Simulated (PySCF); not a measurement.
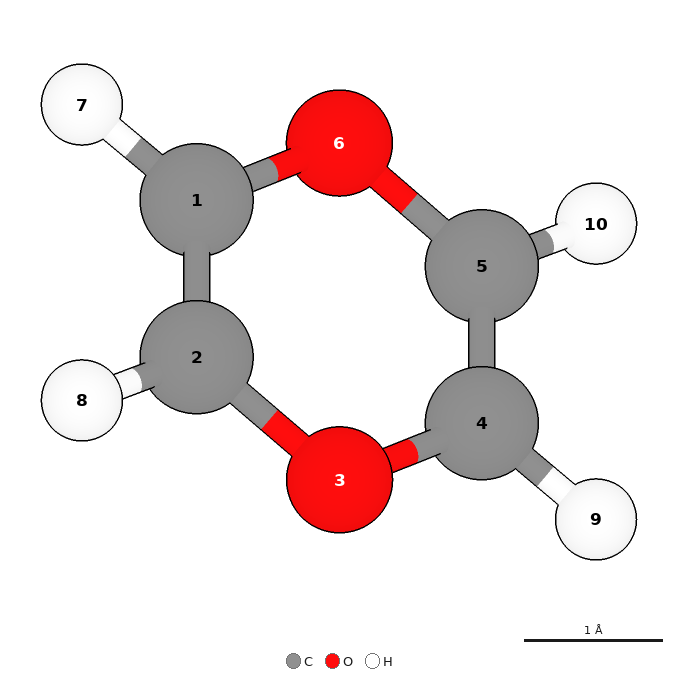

The view is orthographic, and the bar gives the scale. The geometry was computed by an optimisation with PBE0-D3(BJ)/def2-SVP. No frequency run is at hand to confirm it as a minimum.

Write Cartesian coordinates in Å in the frame of the picture: x to the right, y up, z towards the viewer, origin at the mean of the atomic positions.

```xyz
10
C4H4O2
C   -1.04   0.81   0.06
C   -1.04  -0.33   0.75
O    0.00  -1.22   0.74
C    1.04  -0.81  -0.06
C    1.04   0.33  -0.74
O    0.00   1.23  -0.73
H   -1.88   1.51   0.08
H   -1.88  -0.65   1.37
H    1.87  -1.51  -0.09
H    1.87   0.64  -1.37
```

Cost: the PBE0-D3(BJ)/def2-SVP geometry optimisation behind this (10 atoms in its input) took 27 s of wall time on one thread of Intel Xeon 6975P-C, with a peak memory of 0.44 GiB. The host was shared with other jobs.
